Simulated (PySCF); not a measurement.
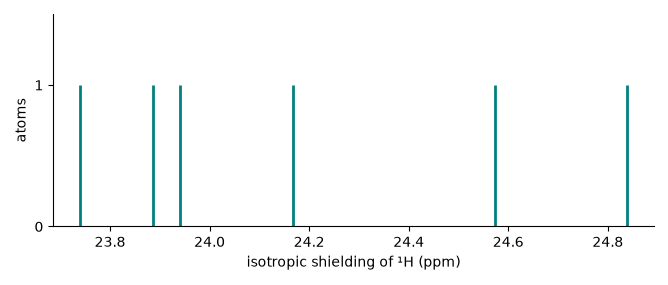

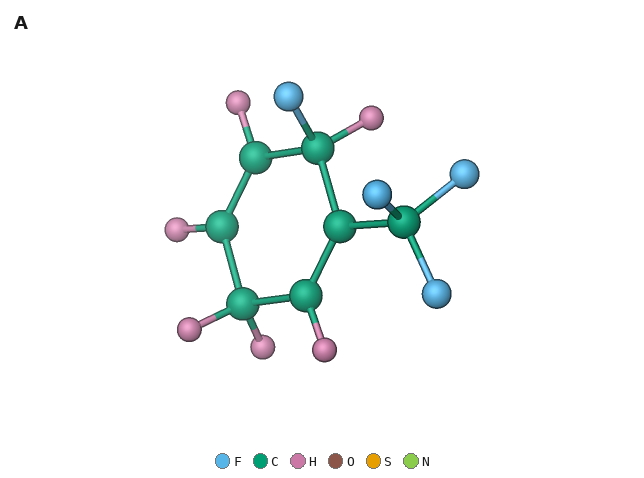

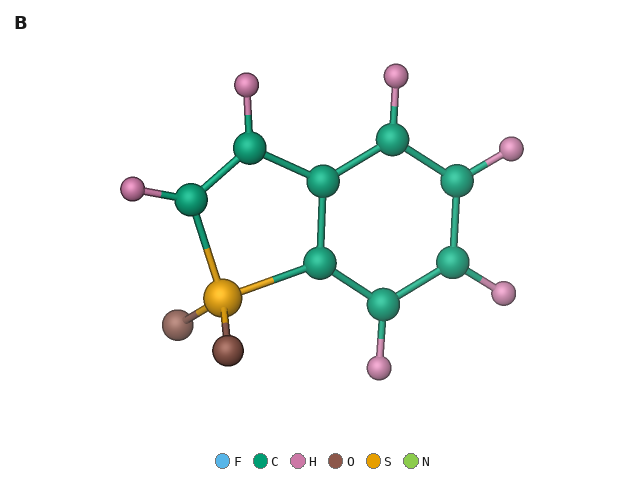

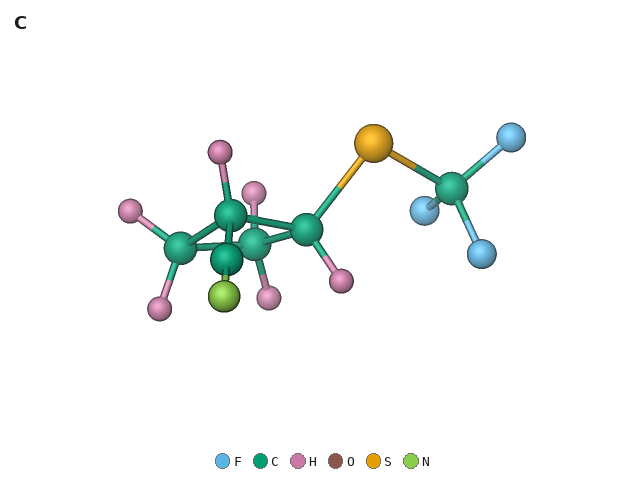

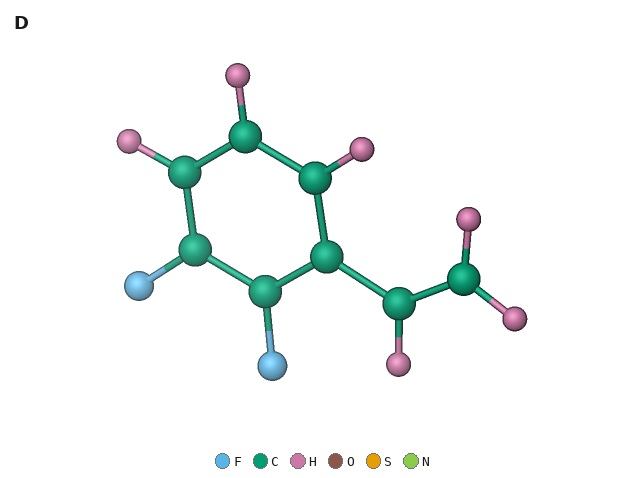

The sticks are computed shieldings of one of the molecules, for one fixed geometry (GFN2-xTB) with near-equal lines merged to their mean. Low shielding means a high chemical shift. Method: GIAO PBE0/pcSseg-1 NMR shielding, non-relativistic, gas phase (PySCF 2.14.0).

> Which molecule gives this pattern?

B, `O=S1(=O)C=Cc2ccccc21`. Its 6 H atoms give lines at 23.74, 23.89, 23.94, 24.17, 24.57, 24.84 ppm.

Timing: 4 timed runs behind this (PBE0/pcSseg-1 NMR shielding; inputs of 16 to 17 atoms) took 29 to 61 s of wall time each, on one thread (processor not recorded).
